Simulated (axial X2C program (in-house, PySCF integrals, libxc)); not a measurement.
InRb⁻: relativistic diatomic calculation

InRb⁻, single determinant with Ω = 1/2. Computed at this level: PBE0, two-component X2C with atomic mean-field Coulomb and Gaunt terms, In dyall-av3z, Rb dyall-av3z (cores contracted) (axial X2C program (in-house, PySCF integrals, libxc)).

Input file:
```
{"zs": [49, 37], "q": -1, "bas": ["dyall-av3z", "dyall-av3z"], "levels": ["PBE0", "HF", "M06", "BP86"], "cc": false, "r0": 3.52, "npts": 10, "nst": 2, "ntry": 6}
```

The line is the task of a batch: nuclear charges, charge, bases, the levels to run, a first guess of the distance and further settings. This report covers PBE0 with spin-orbit coupling. The log is that of the reference distance 3.879 Å, started from orbitals converged before.

Hardware: 1 thread of Arm Neoverse N1, 98 GiB of memory available, shared host.

The run was one of a batch that the task file lists, launched with:
```bash
python <driver script> task.json out
```

The program's output:
```
two-component X2C + atomic mean field  PBE0
basis functions 229  fitting functions 1230  grid points 5809
iter        total energy     max residual
   1      -8857.885074456     7.68e-05
   2      -8857.885074558     5.48e-05
   3      -8857.885074648     4.87e-05
   4      -8857.885074700     1.37e-05
   5      -8857.885074703     1.11e-05
converged
one-electron -12723.66836704  Coulomb 3885.19585925  exact exchange -64.57053694  xc functional -197.68640776  nuclear repulsion 247.33134401  atomic mean-field constant -4.48696621
```

The points of the curve:

```tsv
R (Å)	E (hartree)	dipole (D; origin at the first atom, positive when the second is positive)	highest filled (eV)	lowest empty (eV)
3.646	−8857.884443	−11.91	0.19	1.10
3.763	−8857.884958	−11.98	0.17	1.10
3.879	−8857.885075	−12.07	0.15	1.10
4.015	−8857.884846	−12.20	0.13	1.10
4.151	−8857.884331	−12.34	0.11	1.10
```

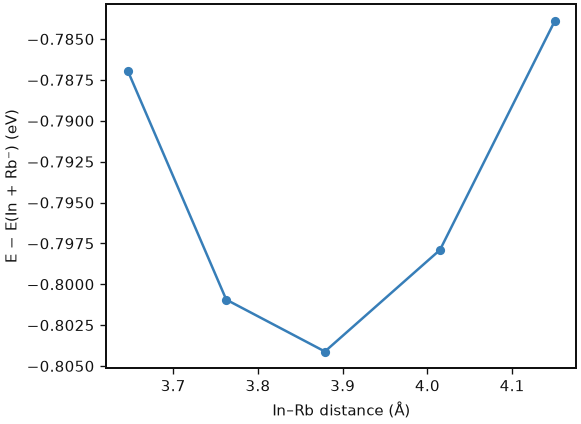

Figure 1. Energy at 5 bond lengths, for one set of occupations held fixed; the line joins the points. A polynomial of degree 3 through 5 points gives rₑ = 3.862 Å, ωₑ = 58.66 cm⁻¹ and Bₑ = 0.02315 cm⁻¹. The minimum lies 0.80 eV below In + Rb⁻, each computed as one determinant at the same level.

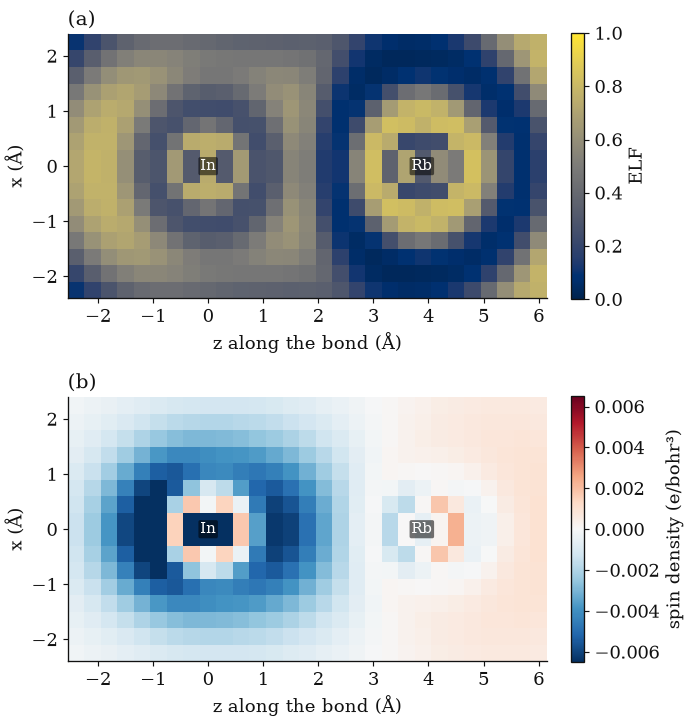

Figure 2. (a) electron localisation function; (b) spin density, in a plane that holds the axis, at 3.88 Å, on points 0.3 Å apart (one half computed, the other mirrored); the structure near the nuclei is finer than these points.

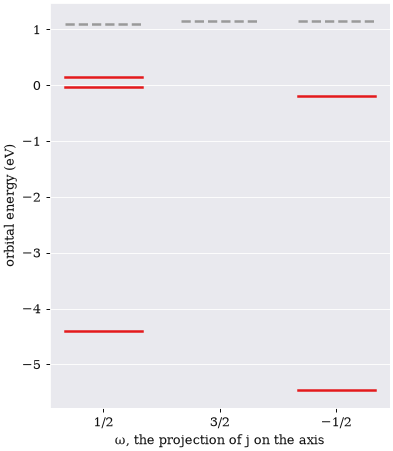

Figure 3. Orbital energies near the frontier at 3.88 Å, filled (solid) and empty (dashed). The highest filled spinor (1/2; 61 % Rb s, 17 % Rb p) lies at 0.15 eV, the lowest empty one (1/2; 81 % Rb p, 16 % Rb s) at 1.10 eV. A filled level above zero is held only by the finite basis .

Key numbers:

```tsv
quantity	value
outcome	converged; a filled level lies above zero
bond length rₑ	3.862 Å
ωₑ	58.66 cm⁻¹
energy at the minimum	−8857.88508 hartree
depth below the fragments	0.80 eV
wall time	19 s
peak memory	0.58 GiB
```

Remarks:

The highest filled level (PBE0, up to 0.19 eV) lies above zero. That is common for anions, where the functional's self-interaction leaves the outer electrons unbound; only the finite basis holds them, so such levels depend on it. Limits: 5 of the 10 points asked for were kept.
